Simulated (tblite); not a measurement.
# C5H11Ga: the cost of one run

The runs use tblite 0.8.0 and PySCF 2.14.0, with density-fitted response routines of our own; the level of theory stands in each step. All values are computed, except where a source is named. Atoms are numbered from 0 throughout.

**1. Starting geometry**

17 atoms, charge 0, multiplicity 1; geometry from: force field or distance geometry start.

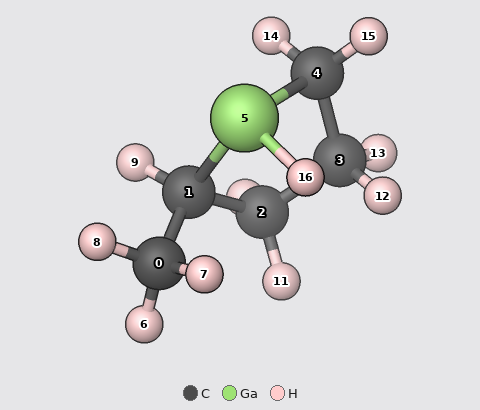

The starting geometry (carbon dark grey, gallium green, hydrogen pink), atoms numbered.

**2. Geometry optimisation with GFN2-xTB**

What the job is given:

```
{"job": {"kind": "relax", "xc": "GFN2-xTB", "basis": "xTB"}, "charge": 0, "multiplicity": 1}
C      2.079800     0.208700    -0.190100
C      0.830600     0.010500     0.617700
C     -0.060000    -1.081500     0.183900
C     -1.364600    -0.562900    -0.315200
C     -1.809300     0.637100     0.422300
Ga    -0.148500     1.683400    -0.052900
H      2.699400    -0.695500    -0.302900
H      1.871200     0.679400    -1.180500
H      2.714100     0.939400     0.368200
H      1.021400    -0.075700     1.723700
H     -0.263700    -1.771500     1.035000
H      0.382200    -1.697400    -0.637000
H     -1.358600    -0.432000    -1.406000
H     -2.121100    -1.373800    -0.131000
H     -1.769500     0.624500     1.506200
H     -2.635200     1.202600    -0.012600
H     -0.075500     1.716700    -1.638700
```

Launch:

```
$ OMP_NUM_THREADS=1 python probes_run.py task.json out
```

One launch serves the whole session: the jobs run in the order shown.

Q: Estimate the wall time of this first job on 1 thread of Arm Neoverse N1, shared host.

About 1.2 s.
